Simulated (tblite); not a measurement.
## Run report: C$_{3}$H$_{11}$PSi$_{2}$, geometry relaxation (part 1 of 2)

System: C$_{3}$H$_{11}$PSi$_{2}$.
Method: GFN2-xTB geometry optimisation, gas phase (tblite 0.8.0).

It belongs to a series of runs on one base structure; here: H on Si replaced by cPr.

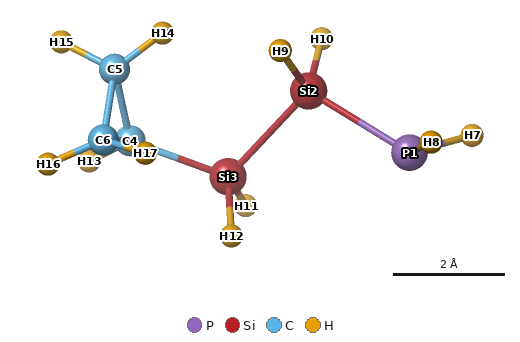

Figure 1. The input geometry (ball-and-stick view, seen at a tilt; atoms are numbered from 1 in the order of the input).

**Input**
```
{"job": {"kind": "relax", "xc": "GFN2-xTB", "basis": "xTB"}, "charge": 0, "multiplicity": 1}
P      3.394500    -0.212000     0.875000
Si     1.483100     0.792500     0.379900
Si     0.244500    -0.758300    -0.657000
C     -1.593900    -0.321700    -0.580300
C     -2.058000     0.793400     0.313300
C     -2.151200    -0.612800     0.818800
H      4.524300     0.356800     0.189900
H      3.690800    -0.227100     2.290100
H      0.830000     1.248900     1.629000
H      1.660100     1.930500    -0.498100
H      0.686700    -1.008300    -2.019200
H      0.378000    -1.982700     0.165800
H     -2.251700    -0.629100    -1.415700
H     -1.281600     1.481400     0.723200
H     -3.054800     1.233500     0.029400
H     -3.101500    -1.166400     0.791300
H     -1.406400    -0.906700     1.604200
```

The first line tells a small driver script what to run in tblite; the rest is the geometry in Å.

Command:
```bash
OMP_NUM_THREADS=1 python <driver script> task.json out
```

**The program's output**
```
step      E/eV     max force
  0    -487.70017    1.535
  1    -487.91467    1.261
  2    -488.16940    1.163
  3    -488.26551    1.003
  4    -488.40592    0.706
  5    -488.44761    0.454
  6    -488.48097    0.424
  7    -488.49761    0.417
  8    -488.53012    0.449
  9    -488.55532    0.376
 10    -488.57924    0.334
 11    -488.59430    0.256
 12    -488.60675    0.338
 13    -488.61822    0.274
 14    -488.62662    0.299
 15    -488.63215    0.224
 16    -488.63566    0.108
 17    -488.63812    0.107
 18    -488.64060    0.165
 19    -488.64358    0.219
 20    -488.64725    0.228
 21    -488.65132    0.167
 22    -488.65473    0.150
 23    -488.65712    0.133
 24    -488.65913    0.154
 25    -488.66128    0.198
 26    -488.66395    0.201
 27    -488.66690    0.142
 28    -488.66926    0.096
 29    -488.67084    0.093
 30    -488.67209    0.103
 31    -488.67307    0.092
 32    -488.67369    0.053
 33    -488.67408    0.060
 34    -488.67447    0.076
 35    -488.67501    0.079
 36    -488.67563    0.062
 37    -488.67608    0.038
 38    -488.67631    0.030
 39    -488.67649    0.034
 40    -488.67672    0.042
 41    -488.67703    0.041
 42    -488.67736    0.054
 43    -488.67768    0.052
 44    -488.67799    0.044
 45    -488.67835    0.049
 46    -488.67873    0.048
 47    -488.67904    0.049
 48    -488.67930    0.039
 49    -488.67963    0.048
 50    -488.68012    0.061
 51    -488.68078    0.064
 52    -488.68145    0.060
 53    -488.68200    0.061
 54    -488.68248    0.070
 55    -488.68314    0.078
 56    -488.68431    0.079
 57    -488.68606    0.116
 58    -488.68788    0.132
 59    -488.68949    0.106
 60    -488.69091    0.086
 61    -488.69216    0.103
 62    -488.69402    0.108
 63    -488.69627    0.130
 64    -488.69814    0.152
 65    -488.70049    0.144
 66    -488.70253    0.102
 67    -488.70453    0.087
 68    -488.70567    0.091
 69    -488.70706    0.074
 70    -488.70804    0.075
 71    -488.70888    0.081
 72    -488.70976    0.086
 73    -488.71105    0.080
 74    -488.71298    0.083
 75    -488.71430    0.076
 76    -488.71524    0.055
 77    -488.71572    0.051
 78    -488.71613    0.050
 79    -488.71667    0.054
 80    -488.71738    0.055
 81    -488.71804    0.052
 82    -488.71853    0.050
 83    -488.71893    0.051
 84    -488.71941    0.060
 85    -488.72003    0.054
 86    -488.72063    0.065
 87    -488.72112    0.057
 88    -488.72156    0.060
 89    -488.72231    0.062
 90    -488.72359    0.074
 91    -488.72603    0.145
 92    -488.72924    0.179
 93    -488.73242    0.187
 94    -488.73274    0.245
 95    -488.73577    0.188
 96    -488.73711    0.081
 97    -488.73781    0.070
 98    -488.73961    0.098
 99    -488.74096    0.076
100    -488.74306    0.068
101    -488.74440    0.083
102    -488.74538    0.088
103    -488.74607    0.100
104    -488.74644    0.127
105    -488.74706    0.043
106    -488.74728    0.043
107    -488.74755    0.060
108    -488.74775    0.050
109    -488.74795    0.033
110    -488.74812    0.024
111    -488.74825    0.023
112    -488.74833    0.016
113    -488.74839    0.017
114    -488.74844    0.018
115    -488.74851    0.023
116    -488.74861    0.032
117    -488.74876    0.033
118    -488.74892    0.032
119    -488.74907    0.026
120    -488.74917    0.036
121    -488.74924    0.019
122    -488.74930    0.017
123    -488.74937    0.017
124    -488.74944    0.019
125    -488.74955    0.036
126    -488.74968    0.039
127    -488.74978    0.027
128    -488.74983    0.016
129    -488.74986    0.015
130    -488.74990    0.018
131    -488.74994    0.024
132    -488.75000    0.026
133    -488.75008    0.022
134    -488.75018    0.022
135    -488.75027    0.020
136    -488.75035    0.018
137    -488.75041    0.017
138    -488.75045    0.017
139    -488.75050    0.016
140    -488.75056    0.020
141    -488.75064    0.022
142    -488.75073    0.021
143    -488.75084    0.021
144    -488.75093    0.024
145    -488.75101    0.029
146    -488.75110    0.030
147    -488.75123    0.031
148    -488.75140    0.034
149    -488.75159    0.033
150    -488.75178    0.040
151    -488.75195    0.045
152    -488.75210    0.036
153    -488.75222    0.023
154    -488.75233    0.029
155    -488.75239    0.032
156    -488.75246    0.019
157    -488.75250    0.016
158    -488.75253    0.013
159    -488.75256    0.016
160    -488.75260    0.022
161    -488.75262    0.019
162    -488.75265    0.013
163    -488.75266    0.009
```

**Trajectory as extended XYZ (Å, eV, eV/Å), 13 of the 164 frames kept, from step=0 to step=163**
```
17
Properties=species:S:1:pos:R:3:forces:R:3 step=0 energy=-487.70017
P     3.3945   -0.2120    0.8750    0.7810  -1.3210   0.0160
Si    1.4831    0.7925    0.3799    0.4490   0.9360   0.8670
Si    0.2445   -0.7583   -0.6570   -0.5900  -0.8200  -0.1630
C    -1.5939   -0.3217   -0.5803   -0.0510  -0.5180   0.2360
C    -2.0580    0.7934    0.3133   -0.9610   0.3470  -0.3260
C    -2.1512   -0.6128    0.8188    0.6120  -0.2580  -0.1680
H     4.5243    0.3568    0.1899   -0.8560   0.1640   1.0860
H     3.6908   -0.2271    2.2901    0.0200   0.8030  -1.2350
H     0.8300    1.2489    1.6290    0.2890   0.0820  -0.1030
H     1.6601    1.9305   -0.4981    0.1790   0.4550  -0.0250
H     0.6867   -1.0083   -2.0192   -0.0490  -0.1250  -0.2650
H     0.3780   -1.9827    0.1658    0.0020  -0.1060  -0.3150
H    -2.2517   -0.6291   -1.4157    0.4410   0.3400   0.5870
H    -1.2816    1.4814    0.7232   -1.0810  -0.6210  -0.3330
H    -3.0548    1.2335    0.0294    1.3190  -0.0660   0.3990
H    -3.1015   -1.1664    0.7913    0.5270   0.5800   0.5310
H    -1.4064   -0.9067    1.6042   -1.0320   0.1280  -0.7890
17
Properties=species:S:1:pos:R:3:forces:R:3 step=14 energy=-488.62662
P     3.4377   -0.4219    0.8261    0.0490   0.1230   0.0510
Si    1.5631    0.7583    0.3892    0.1290   0.1700   0.2100
Si    0.2395   -0.8132   -0.6700    0.1030  -0.0720   0.0240
C    -1.5869   -0.3946   -0.5329   -0.0500  -0.0550  -0.0210
C    -2.0854    0.7610    0.2812   -0.0390   0.0800   0.0160
C    -2.2047   -0.6208    0.8195   -0.0110  -0.0320   0.0340
H     4.3215    0.5149    0.3255   -0.0470  -0.0230   0.0690
H     3.5974    0.0236    2.1271    0.0150   0.0170  -0.1270
H     1.0844    1.3071    1.6785    0.0100  -0.1240  -0.0640
H     1.8827    2.0013   -0.3360    0.0380  -0.0960  -0.0540
H     0.5989   -1.0400   -2.0730   -0.0370   0.0600  -0.1120
H     0.4109   -2.1187   -0.0095    0.0110  -0.0590  -0.0110
H    -2.1945   -0.6457   -1.3891   -0.1170  -0.0660  -0.0350
H    -1.3732    1.4304    0.7349    0.0780   0.0570   0.0110
H    -2.9889    1.2528   -0.0466   -0.0180   0.0290  -0.0160
H    -3.1801   -1.0718    0.9036   -0.0610  -0.0230  -0.0600
H    -1.5293   -0.9107    1.6109   -0.0530   0.0130   0.0850
17
Properties=species:S:1:pos:R:3:forces:R:3 step=27 energy=-488.66690
P     3.5160   -0.3850    0.8492   -0.0100  -0.0330  -0.0150
Si    1.5973    0.7138    0.4108    0.0980  -0.0950  -0.0400
Si    0.2397   -0.8261   -0.6685   -0.0260   0.0140  -0.0240
C    -1.5985   -0.4406   -0.4957   -0.0290   0.0230  -0.0080
C    -2.0921    0.7578    0.2661    0.0480  -0.0050   0.0080
C    -2.2588   -0.6076    0.8439   -0.0460   0.0520   0.0010
H     4.3402    0.5959    0.3504    0.0490   0.0300  -0.0470
H     3.6434    0.1056    2.1266    0.0260   0.0000   0.0950
H     1.1141    1.2276    1.6952   -0.0650   0.0500   0.0980
H     1.9580    1.9142   -0.3506   -0.0440   0.0740  -0.0440
H     0.5169   -0.9223   -2.1082    0.0110   0.0230  -0.0390
H     0.4479   -2.1690   -0.1129    0.0090  -0.1010   0.0070
H    -2.2138   -0.7246   -1.3397   -0.0100  -0.0130  -0.0310
H    -1.3530    1.4091    0.7089   -0.0120   0.0350   0.0220
H    -2.9660    1.2844   -0.0938    0.0370  -0.0760   0.0040
H    -3.2510   -1.0324    0.8678   -0.0180  -0.0140   0.0490
H    -1.6473   -0.8890    1.6899   -0.0210   0.0340  -0.0340
17
Properties=species:S:1:pos:R:3:forces:R:3 step=41 energy=-488.67703
P     3.5568   -0.3676    0.8703    0.0310   0.0180   0.0150
Si    1.6103    0.6814    0.4232   -0.0060   0.0100   0.0100
Si    0.2372   -0.8483   -0.6673    0.0050  -0.0090   0.0000
C    -1.6014   -0.4552   -0.4827    0.0100  -0.0160   0.0050
C    -2.0873    0.7599    0.2560    0.0030  -0.0010   0.0120
C    -2.2766   -0.5924    0.8550   -0.0010   0.0020  -0.0190
H     4.3730    0.6172    0.3513   -0.0370  -0.0160   0.0050
H     3.6969    0.1263    2.1521   -0.0150   0.0020  -0.0330
H     1.1017    1.2053    1.7027    0.0030  -0.0120   0.0010
H     1.9124    1.8933   -0.3584   -0.0160  -0.0250   0.0220
H     0.4978   -0.8683   -2.1158    0.0080   0.0000  -0.0050
H     0.4469   -2.2247   -0.1844   -0.0130   0.0180  -0.0130
H    -2.2159   -0.7385   -1.3297    0.0110  -0.0160   0.0130
H    -1.3567    1.4179    0.7023    0.0090   0.0170  -0.0100
H    -2.9548    1.2756   -0.1291   -0.0020   0.0080   0.0100
H    -3.2748   -1.0054    0.8849    0.0250  -0.0020   0.0170
H    -1.6725   -0.8644    1.7092   -0.0150   0.0230  -0.0290
17
Properties=species:S:1:pos:R:3:forces:R:3 step=54 energy=-488.68248
P     3.5702   -0.3622    0.8880   -0.0430   0.0050  -0.0120
Si    1.5864    0.6265    0.4708   -0.0040  -0.0070   0.0050
Si    0.2387   -0.8737   -0.6828    0.0090   0.0060  -0.0080
C    -1.5918   -0.4638   -0.4827    0.0010   0.0160  -0.0010
C    -2.0725    0.7729    0.2253    0.0110   0.0110  -0.0240
C    -2.2464   -0.5598    0.8675   -0.0180   0.0080   0.0000
H     4.3245    0.6406    0.3200    0.0230   0.0040  -0.0150
H     3.7117    0.1797    2.1471    0.0220   0.0050   0.0210
H     1.0914    1.1266    1.7647   -0.0210  -0.0310  -0.0010
H     1.8301    1.8530   -0.3058    0.0210   0.0250   0.0210
H     0.5229   -0.8258   -2.1276   -0.0130  -0.0080   0.0120
H     0.4072   -2.2765   -0.2704    0.0210   0.0040   0.0030
H    -2.2168   -0.7795   -1.3102   -0.0130   0.0000   0.0200
H    -1.3394    1.4437    0.6486    0.0110   0.0240  -0.0450
H    -2.9493    1.2735   -0.1584    0.0160   0.0140  -0.0130
H    -3.2408   -0.9754    0.9185   -0.0250  -0.0330   0.0560
H    -1.6330   -0.7879    1.7267    0.0020  -0.0430  -0.0180
17
Properties=species:S:1:pos:R:3:forces:R:3 step=68 energy=-488.70567
P     3.5739   -0.3236    0.9349    0.0060  -0.0420   0.0250
Si    1.4958    0.4795    0.6168   -0.0250   0.0620  -0.0280
Si    0.2258   -0.9250   -0.7397    0.0120   0.0550   0.0490
C    -1.6009   -0.5209   -0.4923    0.0130  -0.0170   0.0280
C    -2.0148    0.8010    0.0894   -0.0080   0.0230   0.0160
C    -2.1440   -0.4387    0.9080   -0.0150   0.0130   0.0130
H     4.1820    0.6620    0.1867    0.0170  -0.0290  -0.0130
H     3.7997    0.3637    2.1106   -0.0140   0.0040  -0.0240
H     0.9422    0.7353    1.9593    0.0270  -0.0270  -0.0280
H     1.6486    1.8245    0.0274   -0.0430  -0.0030   0.0440
H     0.5317   -0.7249   -2.1606    0.0020   0.0180  -0.0890
H     0.3874   -2.3617   -0.4876    0.0270  -0.0520   0.0390
H    -2.2840   -0.9346   -1.2258    0.0240   0.0130   0.0170
H    -1.2441    1.5096    0.3562    0.0010  -0.0010  -0.0030
H    -2.9158    1.2685   -0.2794   -0.0160  -0.0190  -0.0180
H    -3.1350   -0.8223    1.1060    0.0330  -0.0110  -0.0170
H    -1.4558   -0.5803    1.7297   -0.0410   0.0140  -0.0120
```

The GFN2-xTB geometry optimisation behind this (17 atoms in its input) took 3.5 s (wall time) on one thread of Intel Xeon at 2.5 GHz, with a peak memory of 0.18 GiB. The host was shared, so the time is rough.
